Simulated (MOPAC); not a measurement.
**One shape, several levels: C2H3FGeO (SMILES C#[C][GeH]([OH])[F])**

Aim: a comparison of 4 runs (PM3, PM6, PM6-D3H4, PM7) of C2H3FGeO. 

Program for the calculation: MOPAC 23.2.5.

4 further runs of the same task are left out: 1 that didn't finish, 3 set aside as unsound or not needed.

**1. The system as given**

C2H3FGeO: 8 atoms, total charge 0, spin state singlet. As SMILES, `C#[C][GeH]([OH])[F]`. Geometry: a GFN2-xTB relaxation, a rough one for these elements and not checked as a minimum. This is one conformer, not always the lowest.

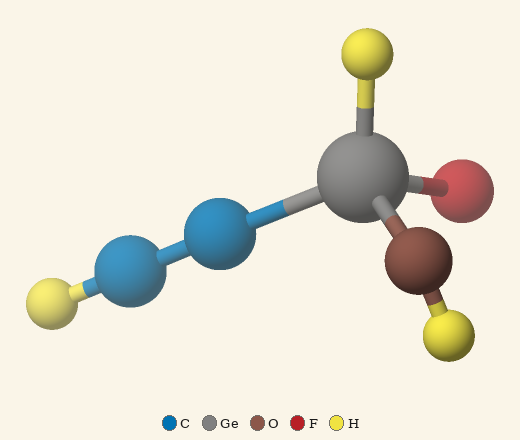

Viewed from a chosen angle; carbon blue, germanium grey, oxygen brown, fluorine red, hydrogen yellow.

**2. Energy and forces at PM3 (run 1)**

Contents of job.mop:

```
DISP BONDS GRADIENTS 1SCF PM3 AUX(PRECISION=6) T=10M THREADS=1
C2H3FGeO gradient

C     -1.115820 +1     1.200500 +1     1.595560 +1
C     -0.380580 +1     0.644570 +1     0.824160 +1
Ge     0.763830 +1    -0.249460 +1    -0.412070 +1
O      0.173750 +1    -1.784390 +1    -0.902820 +1
F      0.715540 +1     0.733330 +1    -1.862270 +1
H     -1.757150 +1     1.693510 +1     2.270320 +1
H      2.195010 +1    -0.419090 +1    -0.042030 +1
H     -0.594590 +1    -1.818970 +1    -1.470850 +1
```

On the command line:

```sh
$ mopac job.mop
```

job.out:

```text
MOPAC v23.2.5
PM3 CALCULATION RESULTS
[...]
           Empirical Formula: C2 H3 O Ge F  =     8 atoms
      MOLECULAR POINT GROUP   :   C1
[...]
     SCF FIELD WAS ACHIEVED
[...]
                              SUM =        -67.23217 KCAL/MOL = FINAL HEAT OF FORMATION
          TOTAL ENERGY            =      -1104.35225 EV
          ELECTRONIC ENERGY       =      -2709.79319 EV
          CORE-CORE REPULSION     =       1605.44094 EV
          COSMO AREA              =        123.41 SQUARE ANGSTROMS
          COSMO VOLUME            =        109.70 CUBIC ANGSTROMS
          GRADIENT NORM           =        119.81852          =       42.36224 PER ATOM
          IONIZATION POTENTIAL    =         11.153678 EV
          HOMO LUMO ENERGIES (EV) =        -11.154 -0.092
          NO. OF FILLED LEVELS    =         14
          MOLECULAR WEIGHT        =        134.6335         POINT GROUP:  C1
[...]
              NET ATOMIC CHARGES AND DIPOLE CONTRIBUTIONS
  ATOM NO.   TYPE          CHARGE      No. of ELECS.   s-Pop       p-Pop
    1          C          -0.165950        4.1660     1.22820     2.93775
    2          C          -0.328927        4.3289     1.31639     3.01254
    3         Ge           0.811331        3.1887     0.80871     2.37996
    4          O          -0.446902        6.4469     1.75906     4.68784
    5          F          -0.285630        7.2856     1.65339     5.63224
    6          H           0.185708        0.8143     0.81429
    7          H           0.017329        0.9827     0.98267
    8          H           0.213042        0.7870     0.78696
 DIPOLE           X         Y         Z       TOTAL
 POINT-CHG.     1.120    -0.509     0.830     1.483
 HYBRID        -1.223     0.400     0.272     1.315
 SUM           -0.103    -0.109     1.102     1.112
[...]
 * JOB ENDED NORMALLY *
[...]
```

It took 0.04 s on 1 thread of Arm Neoverse N1, shared host.

**3. Energy and gradient at PM6 (run 2)**

Contents of calc.mop:

```
PM6 1SCF BONDS GRADIENTS DISP AUX(PRECISION=6) THREADS=1
C2H3FGeO, PM6

C     -1.115820 1     1.200500 1     1.595560 1
C     -0.380580 1     0.644570 1     0.824160 1
Ge     0.763830 1    -0.249460 1    -0.412070 1
O      0.173750 1    -1.784390 1    -0.902820 1
F      0.715540 1     0.733330 1    -1.862270 1
H     -1.757150 1     1.693510 1     2.270320 1
H      2.195010 1    -0.419090 1    -0.042030 1
H     -0.594590 1    -1.818970 1    -1.470850 1
```

On the command line:

```sh
$ mopac calc.mop
```

calc.out:

```text
MOPAC v23.2.5
PM6 CALCULATION RESULTS
[...]
           Empirical Formula: C2 H3 O Ge F  =     8 atoms
      MOLECULAR POINT GROUP   :   C1
[...]
     SCF FIELD WAS ACHIEVED
[...]
     *    WARNING - An energy term is incorrect or missing!
     *    FINAL HEAT OF FORMATION     =    -67.04822 KCAL/MOL
     *    SUM OF CONTRIBUTIONS TO HoF =    -79.04822 KCAL/MOL
     *                     DIFFERENCE =     12.00000 KCAL/MOL
          TOTAL ENERGY            =      -1128.41130 EV
          ELECTRONIC ENERGY       =      -2800.27001 EV
          CORE-CORE REPULSION     =       1671.85871 EV
          COSMO AREA              =        123.41 SQUARE ANGSTROMS
          COSMO VOLUME            =        109.70 CUBIC ANGSTROMS
          GRADIENT NORM           =         79.79638          =       28.21228 PER ATOM
          IONIZATION POTENTIAL    =         11.489652 EV
          HOMO LUMO ENERGIES (EV) =        -11.490  0.630
          NO. OF FILLED LEVELS    =         14
          MOLECULAR WEIGHT        =        134.6335         POINT GROUP:  C1
[...]
 DIPOLE           X         Y         Z       TOTAL
 POINT-CHG.     0.928    -0.330     2.596     2.777
 HYBRID        -1.076     0.178    -0.297     1.130
 SUM           -0.148    -0.153     2.300     2.310
[...]
 * JOB ENDED NORMALLY *
[...]
```

Wall time 0.04 s (1 thread of Arm Neoverse N1, shared host).

Run 3 isn't shown in full; the table further down has it.

**4. Energy and gradient at PM7 (run 4)**

Contents of job.mop:

```
PM7 1SCF DISP GRADIENTS BONDS AUX(PRECISION=9) THREADS=1
C2H3FGeO, PM7

C -1.115820 1 1.200500 1 1.595560 1
C -0.380580 1 0.644570 1 0.824160 1
Ge 0.763830 1 -0.249460 1 -0.412070 1
O 0.173750 1 -1.784390 1 -0.902820 1
F 0.715540 1 0.733330 1 -1.862270 1
H -1.757150 1 1.693510 1 2.270320 1
H 2.195010 1 -0.419090 1 -0.042030 1
H -0.594590 1 -1.818970 1 -1.470850 1
```

On the command line:

```sh
$ mopac job.mop
```

job.out:

```text
MOPAC v23.2.5
PM7 CALCULATION RESULTS
[...]
           Empirical Formula: C2 H3 O Ge F  =     8 atoms
      MOLECULAR POINT GROUP   :   C1
[...]
     SCF FIELD WAS ACHIEVED
[...]
     *    WARNING - An energy term is incorrect or missing!
     *    FINAL HEAT OF FORMATION     =    -40.63897 KCAL/MOL
     *    SUM OF CONTRIBUTIONS TO HoF =    -52.63898 KCAL/MOL
     *                     DIFFERENCE =     12.00000 KCAL/MOL
          TOTAL ENERGY            =      -1133.95805 EV
          ELECTRONIC ENERGY       =      -2754.48017 EV
          CORE-CORE REPULSION     =       1620.52212 EV
          COSMO AREA              =        123.41 SQUARE ANGSTROMS
          COSMO VOLUME            =        109.70 CUBIC ANGSTROMS
          GRADIENT NORM           =         99.15792          =       35.05762 PER ATOM
          IONIZATION POTENTIAL    =         11.356502 EV
          HOMO LUMO ENERGIES (EV) =        -11.357 -0.893
          NO. OF FILLED LEVELS    =         14
          MOLECULAR WEIGHT        =        134.6335         POINT GROUP:  C1
[...]
 DIPOLE           X         Y         Z       TOTAL
 POINT-CHG.     1.339     0.102     3.200     3.470
 HYBRID        -0.906    -0.031    -0.472     1.022
 SUM            0.434     0.072     2.728     2.763
[...]
 * JOB ENDED NORMALLY *
[...]
```

Run time: 0.04 s. Hardware: 1 thread of Arm Neoverse N1, shared host.

**5. The series**

```csv
run,level,heat of formation (kcal/mol),dipole moment (D),HOMO energy (eV),LUMO energy (eV),wall time
1,PM3,-67.23,1.11,-11.15,-0.09,0.04 s
2,PM6,-67.05,2.31,-11.49,0.63,0.04 s
3,PM6-D3H4,-67.65,2.31,-11.49,0.63,0.04 s
4,PM7,-40.64,2.76,-11.36,-0.89,0.04 s
```

**6. Results**

| quantity | value |
| --- | --- |
| run 4: total energy | -41.67219 Eh |
| run 4: dipole moment | 2.76 D |
| run 4: HOMO energy | -11.36 eV |
| run 4: LUMO energy | -0.89 eV |
| run 4: HOMO–LUMO gap | 10.46 eV |
| run 4: dispersion energy | -1.47 kJ/mol |
| run 4: heat of formation at this unrelaxed shape | -40.6 kcal/mol |
| run 4: largest force on an atom | 2.512 eV/Å |

**Reading.** The dipole moment (its size) runs from 1.11 D (PM3) to 2.76 D (PM7). The HOMO–LUMO gap runs from 10.46 eV (PM7) to 12.12 eV (PM6). Force-field and semi-empirical energies have zeros of their own, so their totals don't compare. All runs together took 0.16 s, the longest 0.04 s.
